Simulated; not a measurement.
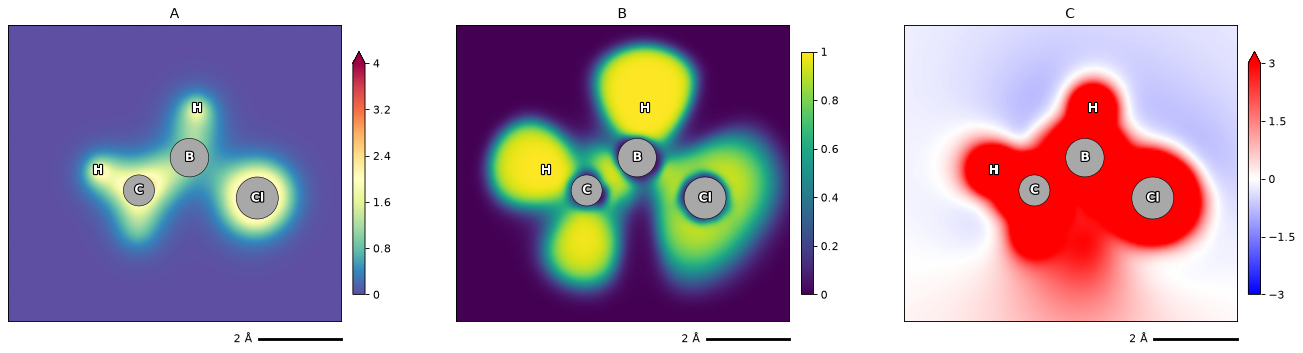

CH₃BClLi: 3 fields on the plane of atoms C1, B2 and Cl3, with unlabelled colour scales. Grey discs cover the atomic cores.

Geometry: PBE-D3(BJ)/def2-SVP.

All numbers below come from an electronic-structure code, isolated molecule in a Gaussian basis; Kohn-Sham density functional theory, functional PBE0.

```xyz
7

C     0.2453   -0.9012    0.1195
B     0.9881   -0.0218   -0.7798
Cl    0.9588    1.8458   -0.3557
Li   -0.9767    0.7492   -0.0350
H     1.4908   -0.2237   -1.8642
H     0.1341   -1.9766   -0.0940
H     0.0188   -0.6442    1.1788
```

> Match the panels to the quantities (electron density, electron localisation function and electrostatic potential).

Panel A: electron density. Panel B: electron localisation function. Panel C: electrostatic potential (strongly positive close to the atoms, with negative regions outside electron-rich atoms). From the grid: C–B (1.46 Å): ρ is about 1.7 e/Å³ halfway; the ELF peaks at about 0.95 between the atoms; localised, covalent bonding. B–Cl (1.92 Å): the density is about 0.98 e/Å³ at the midpoint; the ELF peaks at about 0.90 between the atoms, as expected for a polar covalent bond.

Time and hardware: the run behind this (7 atoms in its input) needed 3.6 s of wall time on 2 threads of Arm Neoverse V1. Launch command: `dft run input.yaml --threads 2 --pin off --max-ram 4350MiB --events-out events.jsonl --progress --plain --runs-dir runs`. The host was shared, so the time is rough. The program was a development build.
